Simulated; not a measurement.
Run report: AlHfH7O5, molecular dynamics (part 1 of 5)

The run: molecular dynamics of AlHfH7O5. Method and program: RKS PBE/def2-SVP.

It belongs to a series of runs on one base structure; here: dynamics from the highest image of the converged band. Figures and captions count atoms from 1; the log counts them from 0 in places.

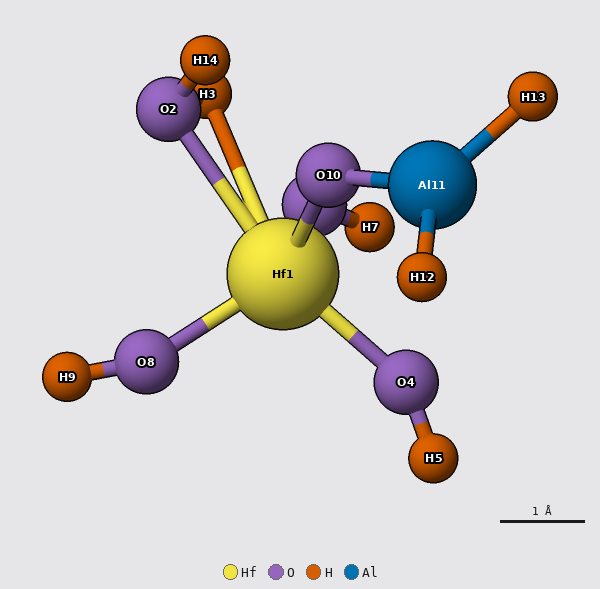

The starting structure (ball-and-stick view, seen at a tilt; atoms are numbered from 1 in the order of the input). Sticks mark near contacts. Bond lengths as drawn: Al–H 1.60 Å, Al–O 1.73 Å, Hf–O 1.95 to 2.41 Å, H–Hf 2.61 Å and H–O 0.97 to 0.99 Å.

### Input
```yaml
crystal:
  periodic: [false, false, false]
  atoms:
    - { symbol: Hf, position_ang: [0.293775, 0.042418, 0.304273] }
    - { symbol: O, position_ang: [-1.206029, 0.336111, 2.173907] }
    - { symbol: H, position_ang: [-1.72693, 0.996815, 1.655177] }
    - { symbol: O, position_ang: [1.503305, 0.295428, -1.223805] }
    - { symbol: H, position_ang: [1.970379, -0.046621, -1.997708] }
    - { symbol: O, position_ang: [-1.2223, 1.276328, -0.204682] }
    - { symbol: H, position_ang: [-1.353832, 1.755881, -1.038418] }
    - { symbol: O, position_ang: [-0.054365, -1.875702, 0.375285] }
    - { symbol: H, position_ang: [-0.45804, -2.698143, 0.678634] }
    - { symbol: O, position_ang: [1.473921, 0.816442, 1.716906] }
    - { symbol: Al, position_ang: [3.107462, 1.378615, 1.707182] }
    - { symbol: H, position_ang: [4.296057, 0.317896, 1.566596] }
    - { symbol: H, position_ang: [3.369425, 2.942509, 1.916704] }
    - { symbol: H, position_ang: [-0.618927, 0.868723, 2.749452] }
basis:
  gaussian: { orbitals: def2-SVP }
hamiltonian:
  xc: pbe
md:
  timestep: 0.5
  n_steps: 200
  ensemble: nve
  temperature: 300.0
  initial_velocities: maxwell_boltzmann
  seed: 8734
```

Command:
```bash
dft run input.yaml --threads 4 --pin off --max-ram 5120MiB --backend cpu --events-out ev --progress --plain --runs-dir out
```

### The program's output
```
Engine: dft, aarch64-unknown-linux-gnu
Functional definition: PBE
  parameter kappa = 0.804
  parameter beta = 0.06672455060314922
  exchange = pbe_x(kappa = kappa, mu = beta*pi^2/3)
  correlation = pbe_c(beta = beta)
1628 factors; their error is unknown
mean field evaluation 1: about -18209.6280 eV, gradient 1.3e2 eV
mean field evaluation 2: about -18000.9571 eV, gradient 3.1e2 eV
mean field evaluation 4: about -18235.2399 eV, gradient 3.5e1 eV
mean field evaluation 8: about -18237.4052 eV, gradient 5.8e-1 eV
mean field evaluation 16: about -18237.3190 eV, gradient 2.1e-3 eV
mean field -18237.31899049 eV, -670.2091112019 hartree, gradient 5.4e-5 eV, S^2 0.000000; 0 other end points of the search recorded, 0 dependent functions left out
the calculation of the forces begins
reference -18237.31907736 eV, -670.2091143941 hartree; 36, 36 occupied and 119, 119 virtual orbitals, 1628 factors
md step     0: t =     0.00 fs  T =   300.0 K  F+E_penalty+E_count = -18237.31899049 eV  E_kin = 0.465336 eV  conserved = -18236.85365450 eV  (31 SCF iters)
these checks for a lower state are left out or cut short: starts, cluster_reference, orbital_swaps, neighbouring_geometries, increment
1628 factors; their error is unknown
mean field -18237.31011203 eV, -670.2087849243 hartree, gradient 1.1e-5 eV, S^2 0.000000; 0 other end points of the search recorded, 0 dependent functions left out
the calculation of the forces begins
reference -18237.31019882 eV, -670.2087881137 hartree; 36, 36 occupied and 119, 119 virtual orbitals, 1628 factors
md step     1: t =     0.50 fs  T =   294.5 K  F+E_penalty+E_count = -18237.31011203 eV  E_kin = 0.456748 eV  conserved = -18236.85336369 eV  (33 SCF iters)
[... from here on the SCF iterations and repeated set-up lines of each step are left out, up to the last step ...]
md step     2: t =     1.00 fs  T =   280.1 K  F+E_penalty+E_count = -18237.28730241 eV  E_kin = 0.434541 eV  conserved = -18236.85276125 eV  (33 SCF iters)
md step     3: t =     1.50 fs  T =   262.8 K  F+E_penalty+E_count = -18237.25983915 eV  E_kin = 0.407710 eV  conserved = -18236.85212955 eV  (33 SCF iters)
md step     4: t =     2.00 fs  T =   248.8 K  F+E_penalty+E_count = -18237.23762193 eV  E_kin = 0.385920 eV  conserved = -18236.85170236 eV  (33 SCF iters)
md step     5: t =     2.50 fs  T =   242.3 K  F+E_penalty+E_count = -18237.22741336 eV  E_kin = 0.375802 eV  conserved = -18236.85161179 eV  (33 SCF iters)
md step     6: t =     3.00 fs  T =   244.2 K  F+E_penalty+E_count = -18237.23066149 eV  E_kin = 0.378784 eV  conserved = -18236.85187740 eV  (33 SCF iters)
md step     7: t =     3.50 fs  T =   251.9 K  F+E_penalty+E_count = -18237.24317033 eV  E_kin = 0.390764 eV  conserved = -18236.85240665 eV  (32 SCF iters)
md step     8: t =     4.00 fs  T =   260.2 K  F+E_penalty+E_count = -18237.25662389 eV  E_kin = 0.403621 eV  conserved = -18236.85300276 eV  (32 SCF iters)
md step     9: t =     4.50 fs  T =   263.3 K  F+E_penalty+E_count = -18237.26178653 eV  E_kin = 0.408390 eV  conserved = -18236.85339657 eV  (32 SCF iters)
md step    10: t =     5.00 fs  T =   257.5 K  F+E_penalty+E_count = -18237.25274714 eV  E_kin = 0.399406 eV  conserved = -18236.85334123 eV  (32 SCF iters)
md step    11: t =     5.50 fs  T =   243.6 K  F+E_penalty+E_count = -18237.23063886 eV  E_kin = 0.377865 eV  conserved = -18236.85277361 eV  (32 SCF iters)
md step    12: t =     6.00 fs  T =   227.2 K  F+E_penalty+E_count = -18237.20437026 eV  E_kin = 0.352417 eV  conserved = -18236.85195336 eV  (33 SCF iters)
md step    13: t =     6.50 fs  T =   216.0 K  F+E_penalty+E_count = -18237.18648867 eV  E_kin = 0.335101 eV  conserved = -18236.85138718 eV  (33 SCF iters)
md step    14: t =     7.00 fs  T =   215.4 K  F+E_penalty+E_count = -18237.18554409 eV  E_kin = 0.334069 eV  conserved = -18236.85147553 eV  (33 SCF iters)
md step    15: t =     7.50 fs  T =   224.4 K  F+E_penalty+E_count = -18237.20019166 eV  E_kin = 0.348024 eV  conserved = -18236.85216719 eV  (33 SCF iters)
md step    16: t =     8.00 fs  T =   236.6 K  F+E_penalty+E_count = -18237.21994117 eV  E_kin = 0.366936 eV  conserved = -18236.85300566 eV  (33 SCF iters)
md step    17: t =     8.50 fs  T =   244.0 K  F+E_penalty+E_count = -18237.23190583 eV  E_kin = 0.378396 eV  conserved = -18236.85350995 eV  (33 SCF iters)
md step    18: t =     9.00 fs  T =   241.5 K  F+E_penalty+E_count = -18237.22810294 eV  E_kin = 0.374620 eV  conserved = -18236.85348313 eV  (32 SCF iters)
md step    19: t =     9.50 fs  T =   229.3 K  F+E_penalty+E_count = -18237.20867811 eV  E_kin = 0.355647 eV  conserved = -18236.85303082 eV  (33 SCF iters)
md step    20: t =    10.00 fs  T =   211.5 K  F+E_penalty+E_count = -18237.18049774 eV  E_kin = 0.328089 eV  conserved = -18236.85240918 eV  (33 SCF iters)
md step    21: t =    10.50 fs  T =   194.3 K  F+E_penalty+E_count = -18237.15324561 eV  E_kin = 0.301369 eV  conserved = -18236.85187649 eV  (33 SCF iters)
md step    22: t =    11.00 fs  T =   182.9 K  F+E_penalty+E_count = -18237.13532112 eV  E_kin = 0.283707 eV  conserved = -18236.85161412 eV  (33 SCF iters)
md step    23: t =    11.50 fs  T =   180.0 K  F+E_penalty+E_count = -18237.13087784 eV  E_kin = 0.279176 eV  conserved = -18236.85170158 eV  (32 SCF iters)
md step    24: t =    12.00 fs  T =   184.6 K  F+E_penalty+E_count = -18237.13851994 eV  E_kin = 0.286411 eV  conserved = -18236.85210873 eV  (32 SCF iters)
md step    25: t =    12.50 fs  T =   192.8 K  F+E_penalty+E_count = -18237.15181585 eV  E_kin = 0.299122 eV  conserved = -18236.85269430 eV  (33 SCF iters)
md step    26: t =    13.00 fs  T =   198.8 K  F+E_penalty+E_count = -18237.16162685 eV  E_kin = 0.308407 eV  conserved = -18236.85321991 eV  (33 SCF iters)
md step    27: t =    13.50 fs  T =   197.6 K  F+E_penalty+E_count = -18237.15992813 eV  E_kin = 0.306517 eV  conserved = -18236.85341124 eV  (33 SCF iters)
md step    28: t =    14.00 fs  T =   187.6 K  F+E_penalty+E_count = -18237.14404419 eV  E_kin = 0.290951 eV  conserved = -18236.85309299 eV  (33 SCF iters)
md step    29: t =    14.50 fs  T =   172.0 K  F+E_penalty+E_count = -18237.11917084 eV  E_kin = 0.266815 eV  conserved = -18236.85235633 eV  (33 SCF iters)
md step    30: t =    15.00 fs  T =   158.0 K  F+E_penalty+E_count = -18237.09674259 eV  E_kin = 0.245134 eV  conserved = -18236.85160900 eV  (33 SCF iters)
md step    31: t =    15.50 fs  T =   152.7 K  F+E_penalty+E_count = -18237.08815552 eV  E_kin = 0.236808 eV  conserved = -18236.85134773 eV  (33 SCF iters)
md step    32: t =    16.00 fs  T =   158.3 K  F+E_penalty+E_count = -18237.09737695 eV  E_kin = 0.245616 eV  conserved = -18236.85176064 eV  (33 SCF iters)
md step    33: t =    16.50 fs  T =   171.2 K  F+E_penalty+E_count = -18237.11816985 eV  E_kin = 0.265608 eV  conserved = -18236.85256148 eV  (33 SCF iters)
md step    34: t =    17.00 fs  T =   183.8 K  F+E_penalty+E_count = -18237.13828317 eV  E_kin = 0.285037 eV  conserved = -18236.85324613 eV  (33 SCF iters)
md step    35: t =    17.50 fs  T =   189.2 K  F+E_penalty+E_count = -18237.14699097 eV  E_kin = 0.293517 eV  conserved = -18236.85347376 eV  (33 SCF iters)
md step    36: t =    18.00 fs  T =   185.2 K  F+E_penalty+E_count = -18237.14041834 eV  E_kin = 0.287199 eV  conserved = -18236.85321942 eV  (33 SCF iters)
md step    37: t =    18.50 fs  T =   173.7 K  F+E_penalty+E_count = -18237.12218185 eV  E_kin = 0.269502 eV  conserved = -18236.85267943 eV  (33 SCF iters)
md step    38: t =    19.00 fs  T =   160.1 K  F+E_penalty+E_count = -18237.10051428 eV  E_kin = 0.248403 eV  conserved = -18236.85211172 eV  (31 SCF iters)
md step    39: t =    19.50 fs  T =   149.9 K  F+E_penalty+E_count = -18237.08424280 eV  E_kin = 0.232512 eV  conserved = -18236.85173035 eV  (33 SCF iters)
md step    40: t =    20.00 fs  T =   146.8 K  F+E_penalty+E_count = -18237.07935002 eV  E_kin = 0.227690 eV  conserved = -18236.85165966 eV  (33 SCF iters)
md step    41: t =    20.50 fs  T =   151.5 K  F+E_penalty+E_count = -18237.08692980 eV  E_kin = 0.235006 eV  conserved = -18236.85192356 eV  (33 SCF iters)
md step    42: t =    21.00 fs  T =   161.4 K  F+E_penalty+E_count = -18237.10281280 eV  E_kin = 0.250375 eV  conserved = -18236.85243827 eV  (33 SCF iters)
md step    43: t =    21.50 fs  T =   171.5 K  F+E_penalty+E_count = -18237.11896344 eV  E_kin = 0.265949 eV  conserved = -18236.85301483 eV  (33 SCF iters)
md step    44: t =    22.00 fs  T =   176.1 K  F+E_penalty+E_count = -18237.12654264 eV  E_kin = 0.273150 eV  conserved = -18236.85339272 eV  (33 SCF iters)
md step    45: t =    22.50 fs  T =   171.9 K  F+E_penalty+E_count = -18237.11999760 eV  E_kin = 0.266661 eV  conserved = -18236.85333670 eV  (33 SCF iters)
md step    46: t =    23.00 fs  T =   159.8 K  F+E_penalty+E_count = -18237.10058724 eV  E_kin = 0.247793 eV  conserved = -18236.85279425 eV  (33 SCF iters)
md step    47: t =    23.50 fs  T =   145.0 K  F+E_penalty+E_count = -18237.07695069 eV  E_kin = 0.224931 eV  conserved = -18236.85202015 eV  (33 SCF iters)
md step    48: t =    24.00 fs  T =   135.1 K  F+E_penalty+E_count = -18237.06104214 eV  E_kin = 0.209551 eV  conserved = -18236.85149161 eV  (34 SCF iters)
md step    49: t =    24.50 fs  T =   135.0 K  F+E_penalty+E_count = -18237.06093160 eV  E_kin = 0.209364 eV  conserved = -18236.85156742 eV  (33 SCF iters)
md step    50: t =    25.00 fs  T =   144.0 K  F+E_penalty+E_count = -18237.07549897 eV  E_kin = 0.223318 eV  conserved = -18236.85218063 eV  (33 SCF iters)
md step    51: t =    25.50 fs  T =   156.3 K  F+E_penalty+E_count = -18237.09539804 eV  E_kin = 0.242490 eV  conserved = -18236.85290760 eV  (33 SCF iters)
md step    52: t =    26.00 fs  T =   165.0 K  F+E_penalty+E_count = -18237.10932135 eV  E_kin = 0.255993 eV  conserved = -18236.85332818 eV  (34 SCF iters)
md step    53: t =    26.50 fs  T =   165.8 K  F+E_penalty+E_count = -18237.11041793 eV  E_kin = 0.257130 eV  conserved = -18236.85328806 eV  (33 SCF iters)
md step    54: t =    27.00 fs  T =   158.6 K  F+E_penalty+E_count = -18237.09888911 eV  E_kin = 0.245996 eV  conserved = -18236.85289295 eV  (33 SCF iters)
md step    55: t =    27.50 fs  T =   147.1 K  F+E_penalty+E_count = -18237.08058304 eV  E_kin = 0.228218 eV  conserved = -18236.85236545 eV  (33 SCF iters)
md step    56: t =    28.00 fs  T =   136.5 K  F+E_penalty+E_count = -18237.06360605 eV  E_kin = 0.211684 eV  conserved = -18236.85192156 eV  (34 SCF iters)
md step    57: t =    28.50 fs  T =   131.0 K  F+E_penalty+E_count = -18237.05488251 eV  E_kin = 0.203170 eV  conserved = -18236.85171219 eV  (31 SCF iters)
md step    58: t =    29.00 fs  T =   132.7 K  F+E_penalty+E_count = -18237.05768972 eV  E_kin = 0.205885 eV  conserved = -18236.85180505 eV  (34 SCF iters)
md step    59: t =    29.50 fs  T =   140.8 K  F+E_penalty+E_count = -18237.07055313 eV  E_kin = 0.218377 eV  conserved = -18236.85217602 eV  (33 SCF iters)
md step    60: t =    30.00 fs  T =   151.5 K  F+E_penalty+E_count = -18237.08767027 eV  E_kin = 0.234968 eV  conserved = -18236.85270257 eV  (33 SCF iters)
md step    61: t =    30.50 fs  T =   159.7 K  F+E_penalty+E_count = -18237.10093914 eV  E_kin = 0.247768 eV  conserved = -18236.85317151 eV  (34 SCF iters)
md step    62: t =    31.00 fs  T =   161.2 K  F+E_penalty+E_count = -18237.10336002 eV  E_kin = 0.250024 eV  conserved = -18236.85333652 eV  (34 SCF iters)
md step    63: t =    31.50 fs  T =   154.6 K  F+E_penalty+E_count = -18237.09280941 eV  E_kin = 0.239764 eV  conserved = -18236.85304565 eV  (34 SCF iters)
md step    64: t =    32.00 fs  T =   143.0 K  F+E_penalty+E_count = -18237.07418520 eV  E_kin = 0.221791 eV  conserved = -18236.85239442 eV  (34 SCF iters)
md step    65: t =    32.50 fs  T =   132.8 K  F+E_penalty+E_count = -18237.05771102 eV  E_kin = 0.205952 eV  conserved = -18236.85175931 eV  (33 SCF iters)
md step    66: t =    33.00 fs  T =   130.0 K  F+E_penalty+E_count = -18237.05314937 eV  E_kin = 0.201579 eV  conserved = -18236.85157025 eV  (34 SCF iters)
md step    67: t =    33.50 fs  T =   136.3 K  F+E_penalty+E_count = -18237.06339711 eV  E_kin = 0.211439 eV  conserved = -18236.85195848 eV  (34 SCF iters)
md step    68: t =    34.00 fs  T =   148.2 K  F+E_penalty+E_count = -18237.08255368 eV  E_kin = 0.229912 eV  conserved = -18236.85264209 eV  (34 SCF iters)
md step    69: t =    34.50 fs  T =   159.2 K  F+E_penalty+E_count = -18237.10005059 eV  E_kin = 0.246863 eV  conserved = -18236.85318801 eV  (33 SCF iters)
md step    70: t =    35.00 fs  T =   163.6 K  F+E_penalty+E_count = -18237.10716210 eV  E_kin = 0.253826 eV  conserved = -18236.85333605 eV  (34 SCF iters)
md step    71: t =    35.50 fs  T =   159.9 K  F+E_penalty+E_count = -18237.10115107 eV  E_kin = 0.248059 eV  conserved = -18236.85309176 eV  (34 SCF iters)
md step    72: t =    36.00 fs  T =   150.1 K  F+E_penalty+E_count = -18237.08543087 eV  E_kin = 0.232805 eV  conserved = -18236.85262579 eV  (34 SCF iters)
md step    73: t =    36.50 fs  T =   138.6 K  F+E_penalty+E_count = -18237.06705683 eV  E_kin = 0.214912 eV  conserved = -18236.85214453 eV  (33 SCF iters)
md step    74: t =    37.00 fs  T =   130.0 K  F+E_penalty+E_count = -18237.05348583 eV  E_kin = 0.201668 eV  conserved = -18236.85181754 eV  (34 SCF iters)
md step    75: t =    37.50 fs  T =   127.7 K  F+E_penalty+E_count = -18237.04983038 eV  E_kin = 0.198081 eV  conserved = -18236.85174918 eV  (33 SCF iters)
md step    76: t =    38.00 fs  T =   132.3 K  F+E_penalty+E_count = -18237.05714926 eV  E_kin = 0.205183 eV  conserved = -18236.85196618 eV  (31 SCF iters)
md step    77: t =    38.50 fs  T =   141.6 K  F+E_penalty+E_count = -18237.07203836 eV  E_kin = 0.219635 eV  conserved = -18236.85240287 eV  (33 SCF iters)
md step    78: t =    39.00 fs  T =   151.4 K  F+E_penalty+E_count = -18237.08773633 eV  E_kin = 0.234840 eV  conserved = -18236.85289590 eV  (33 SCF iters)
md step    79: t =    39.50 fs  T =   157.0 K  F+E_penalty+E_count = -18237.09676863 eV  E_kin = 0.243556 eV  conserved = -18236.85321272 eV  (33 SCF iters)
md step    80: t =    40.00 fs  T =   155.6 K  F+E_penalty+E_count = -18237.09457449 eV  E_kin = 0.241429 eV  conserved = -18236.85314537 eV  (33 SCF iters)
md step    81: t =    40.50 fs  T =   148.2 K  F+E_penalty+E_count = -18237.08258078 eV  E_kin = 0.229918 eV  conserved = -18236.85266252 eV  (33 SCF iters)
md step    82: t =    41.00 fs  T =   139.5 K  F+E_penalty+E_count = -18237.06845329 eV  E_kin = 0.216438 eV  conserved = -18236.85201563 eV  (33 SCF iters)
md step    83: t =    41.50 fs  T =   135.7 K  F+E_penalty+E_count = -18237.06213076 eV  E_kin = 0.210498 eV  conserved = -18236.85163312 eV  (33 SCF iters)
md step    84: t =    42.00 fs  T =   140.3 K  F+E_penalty+E_count = -18237.06940131 eV  E_kin = 0.217607 eV  conserved = -18236.85179453 eV  (33 SCF iters)
md step    85: t =    42.50 fs  T =   151.8 K  F+E_penalty+E_count = -18237.08779266 eV  E_kin = 0.235410 eV  conserved = -18236.85238281 eV  (33 SCF iters)
md step    86: t =    43.00 fs  T =   164.6 K  F+E_penalty+E_count = -18237.10827776 eV  E_kin = 0.255276 eV  conserved = -18236.85300226 eV  (33 SCF iters)
md step    87: t =    43.50 fs  T =   172.7 K  F+E_penalty+E_count = -18237.12115071 eV  E_kin = 0.267839 eV  conserved = -18236.85331171 eV  (33 SCF iters)
md step    88: t =    44.00 fs  T =   172.8 K  F+E_penalty+E_count = -18237.12128452 eV  E_kin = 0.268064 eV  conserved = -18236.85322029 eV  (33 SCF iters)
md step    89: t =    44.50 fs  T =   165.6 K  F+E_penalty+E_count = -18237.10975265 eV  E_kin = 0.256907 eV  conserved = -18236.85284522 eV  (33 SCF iters)
md step    90: t =    45.00 fs  T =   154.6 K  F+E_penalty+E_count = -18237.09219521 eV  E_kin = 0.239814 eV  conserved = -18236.85238117 eV  (33 SCF iters)
md step    91: t =    45.50 fs  T =   144.3 K  F+E_penalty+E_count = -18237.07581426 eV  E_kin = 0.223808 eV  conserved = -18236.85200609 eV  (33 SCF iters)
md step    92: t =    46.00 fs  T =   138.4 K  F+E_penalty+E_count = -18237.06651067 eV  E_kin = 0.214669 eV  conserved = -18236.85184149 eV  (33 SCF iters)
md step    93: t =    46.50 fs  T =   138.6 K  F+E_penalty+E_count = -18237.06688904 eV  E_kin = 0.214950 eV  conserved = -18236.85193895 eV  (33 SCF iters)
md step    94: t =    47.00 fs  T =   143.9 K  F+E_penalty+E_count = -18237.07542141 eV  E_kin = 0.223152 eV  conserved = -18236.85226968 eV  (33 SCF iters)
md step    95: t =    47.50 fs  T =   151.0 K  F+E_penalty+E_count = -18237.08695208 eV  E_kin = 0.234236 eV  conserved = -18236.85271624 eV  (32 SCF iters)
md step    96: t =    48.00 fs  T =   155.7 K  F+E_penalty+E_count = -18237.09463299 eV  E_kin = 0.241550 eV  conserved = -18236.85308339 eV  (32 SCF iters)
md step    97: t =    48.50 fs  T =   154.6 K  F+E_penalty+E_count = -18237.09302262 eV  E_kin = 0.239864 eV  conserved = -18236.85315864 eV  (33 SCF iters)
md step    98: t =    49.00 fs  T =   147.3 K  F+E_penalty+E_count = -18237.08131347 eV  E_kin = 0.228478 eV  conserved = -18236.85283564 eV  (33 SCF iters)
md step    99: t =    49.50 fs  T =   137.0 K  F+E_penalty+E_count = -18237.06477807 eV  E_kin = 0.212532 eV  conserved = -18236.85224629 eV  (33 SCF iters)
md step   100: t =    50.00 fs  T =   129.5 K  F+E_penalty+E_count = -18237.05257200 eV  E_kin = 0.200817 eV  conserved = -18236.85175525 eV  (32 SCF iters)
md step   101: t =    50.50 fs  T =   129.2 K  F+E_penalty+E_count = -18237.05218751 eV  E_kin = 0.200471 eV  conserved = -18236.85171677 eV  (33 SCF iters)
md step   102: t =    51.00 fs  T =   136.7 K  F+E_penalty+E_count = -18237.06421932 eV  E_kin = 0.212053 eV  conserved = -18236.85216583 eV  (33 SCF iters)
md step   103: t =    51.50 fs  T =   147.7 K  F+E_penalty+E_count = -18237.08184412 eV  E_kin = 0.229056 eV  conserved = -18236.85278807 eV  (33 SCF iters)
md step   104: t =    52.00 fs  T =   156.2 K  F+E_penalty+E_count = -18237.09544069 eV  E_kin = 0.242236 eV  conserved = -18236.85320423 eV  (33 SCF iters)
md step   105: t =    52.50 fs  T =   158.0 K  F+E_penalty+E_count = -18237.09830994 eV  E_kin = 0.245068 eV  conserved = -18236.85324191 eV  (33 SCF iters)
md step   106: t =    53.00 fs  T =   152.5 K  F+E_penalty+E_count = -18237.08948834 eV  E_kin = 0.236523 eV  conserved = -18236.85296510 eV  (33 SCF iters)
md step   107: t =    53.50 fs  T =   142.1 K  F+E_penalty+E_count = -18237.07298317 eV  E_kin = 0.220433 eV  conserved = -18236.85255036 eV  (33 SCF iters)
md step   108: t =    54.00 fs  T =   130.8 K  F+E_penalty+E_count = -18237.05511853 eV  E_kin = 0.202945 eV  conserved = -18236.85217363 eV  (33 SCF iters)
md step   109: t =    54.50 fs  T =   122.4 K  F+E_penalty+E_count = -18237.04174465 eV  E_kin = 0.189785 eV  conserved = -18236.85195972 eV  (33 SCF iters)
md step   110: t =    55.00 fs  T =   118.8 K  F+E_penalty+E_count = -18237.03619316 eV  E_kin = 0.184222 eV  conserved = -18236.85197117 eV  (33 SCF iters)
```

The PBE/def2-SVP dynamics run behind this (14 atoms in its input) took 7.3 min on 4 threads of Arm Neoverse V2, with a peak memory of 0.23 GiB. The host was shared, and the program was a development build.
